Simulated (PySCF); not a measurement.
## CH$_{11}$NSi$_{3}$: excited-state calculation

- system: CH$_{11}$NSi$_{3}$, SMILES N[SiH2][SiH2]C[SiH3]
- method: TDA KT3/6-311+G(2d,p), vertical, gas phase, core orbitals frozen in the response (PySCF 2.14.0)

The geometry comes from this level: GFN2-xTB. It belongs to a series of runs on one base structure; here: KT3/6-311+G(2d,p); 12 states, TDA; guess huckel.

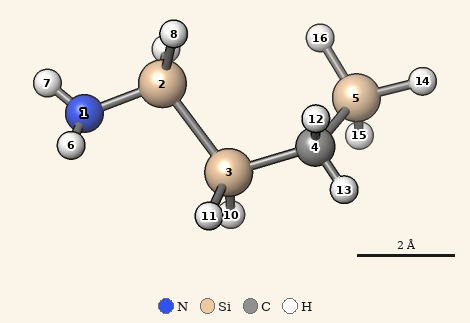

**Figure 1.** The input geometry (ball-and-stick view, seen at a tilt; atoms are numbered from 1 in the order of the input). Bond lengths as drawn: C–H 1.09 Å, C–Si 1.89 to 1.91 Å, H–N 1.01 Å, H–Si 1.46 to 1.48 Å, N–Si 1.73 Å and Si–Si 2.30 Å.

### Summary

| quantity | value |
| --- | --- |
| outcome | converged |
| total energy | −976.483833 hartree |
| HOMO | −6.03 eV |
| LUMO | −1.43 eV |
| dipole moment | 1.32 D |
| mean polarisability | 104.10 a.u. |
| lowest singlet excitation | 4.67 eV |
| hardware | 1 CPU thread, shared host |
| wall time | 36 s |
| peak memory | 0.74 GiB |

### Remarks

Settings chosen away from the usual ones: KT3/6-311+G(2d,p); 12 states, TDA; guess huckel.

### Input file
```
{"job": {"kind": "uv", "xc": "KT3", "basis": "6-311+G(2d,p)", "nstates": 12, "ntriplets": 5, "tda": true, "scf": {"guess": "huckel"}}, "charge": 0, "multiplicity": 1}
N     -3.152119     0.011672    -0.212136
Si    -1.656167     0.351758     0.579962
Si    -0.043516    -0.771006    -0.620311
C      1.611112    -0.792370     0.324718
Si     2.402761     0.902039     0.628759
H     -3.378845    -0.939421    -0.452574
H     -3.986501     0.487319     0.091622
H     -1.665081    -0.002475     2.018086
H     -1.591122     1.817453     0.544366
H      0.226605    -0.206820    -1.952197
H     -0.396015    -2.182652    -0.886998
H      1.460519    -1.286492     1.285726
H      2.318696    -1.414987    -0.223244
H      3.666696     0.741744     1.357418
H      2.681536     1.559204    -0.649990
H      1.493843     1.733978     1.422866
```

The first line tells a small driver script what to run in PySCF; the rest is the geometry in Å.

Launch command:
```bash
OMP_NUM_THREADS=1 python <driver script> task.json out
```

### The program's output
```
final grid: 117072 points
cycle   1  E = -975.1504666231  dE = -2.654e-01  |g| = 2.180e+00  |ddm| = 3.705e+00
cycle   2  E = -969.5668850238  dE =  5.584e+00  |g| = 3.654e+00  |ddm| = 3.225e+01
cycle   3  E = -976.3019941953  dE = -6.735e+00  |g| = 7.018e-01  |ddm| = 3.218e+01
cycle   4  E = -976.4174022223  dE = -1.154e-01  |g| = 4.678e-01  |ddm| = 1.450e+00
cycle   5  E = -976.4732681701  dE = -5.587e-02  |g| = 2.062e-01  |ddm| = 6.240e-01
cycle   6  E = -976.4831458619  dE = -9.878e-03  |g| = 5.238e-02  |ddm| = 2.057e-01
cycle   7  E = -976.4837542291  dE = -6.084e-04  |g| = 1.638e-02  |ddm| = 7.156e-02
cycle   8  E = -976.4838282812  dE = -7.405e-05  |g| = 4.220e-03  |ddm| = 2.199e-02
cycle   9  E = -976.4838327532  dE = -4.472e-06  |g| = 7.630e-04  |ddm| = 4.389e-03
cycle  10  E = -976.4838329482  dE = -1.950e-07  |g| = 2.173e-04  |ddm| = 1.261e-03
cycle  11  E = -976.4838329643  dE = -1.611e-08  |g| = 5.323e-05  |ddm| = 3.171e-04
cycle  12  E = -976.4838329653  dE = -9.786e-10  |g| = 1.065e-05  |ddm| = 7.904e-05
converged SCF energy = -976.4838329653

Static polarisability (au): isotropic 104.104, principal 89.265 101.092 121.954

Singlet excitations
state   eV       nm        f      main configurations
  1   4.6700    265.5   0.00411   H->L 0.99
  2   5.3977    229.7   0.00373   H->L+1 0.86, H->L+2 0.13
  3   5.5392    223.8   0.00359   H->L+2 0.86, H->L+1 0.12
  4   5.8215    213.0   0.01845   H->L+3 0.97
  5   5.9220    209.4   0.00466   H->L+4 0.99
  6   6.0894    203.6   0.02958   H-1->L 0.92
  7   6.1709    200.9   0.01442   H-2->L 0.83, H->L+5 0.14
  8   6.2011    199.9   0.01635   H->L+5 0.85, H-2->L 0.14
  9   6.4009    193.7   0.00975   H->L+6 0.99
 10   6.5157    190.3   0.00736   H->L+7 0.85
 11   6.5602    189.0   0.00483   H-3->L 0.86, H->L+7 0.08
 12   6.5622    188.9   0.00725   H->L+8 0.83

Triplet excitations (Tamm-Dancoff, eV): 4.4644 5.2341 5.3748 5.5474 5.7525
```

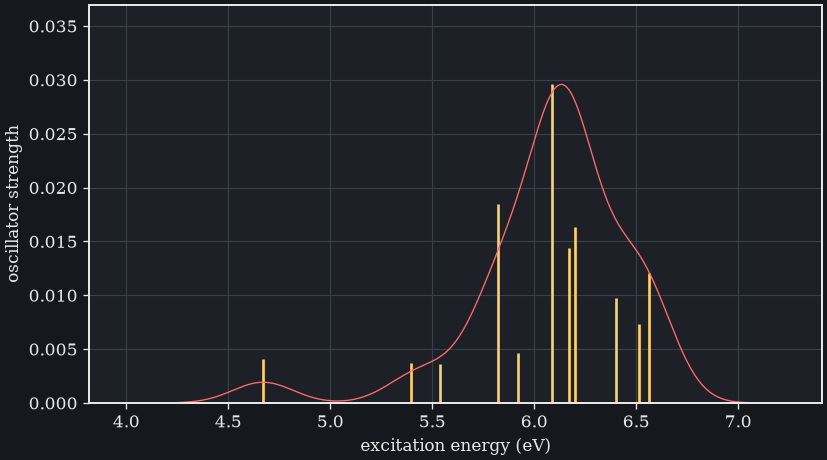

**Figure 2.** Computed excitations as sticks (degenerate states added up, dark ones marked on the axis), with a Gaussian envelope of 0.35 eV full width at half maximum, scaled to the tallest. Of the 12 states the lowest lies at 4.67 eV (f = 0.004); the strongest line is at 6.09 eV, or 204 nm (f = 0.030).

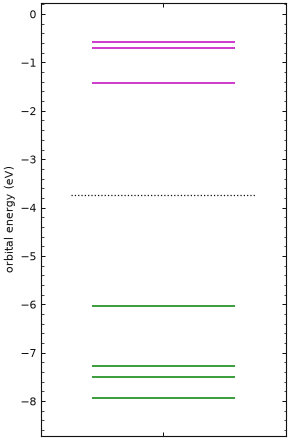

**Figure 3.** Orbital energies near the frontier; the dotted line parts filled from empty levels, and levels within 0.02 eV of each other stand side by side. Highest filled −6.03 eV, lowest empty −1.43 eV, 4.60 eV apart.

Hardware: one thread of Intel Xeon Platinum 8488C. The machine was shared with other jobs.
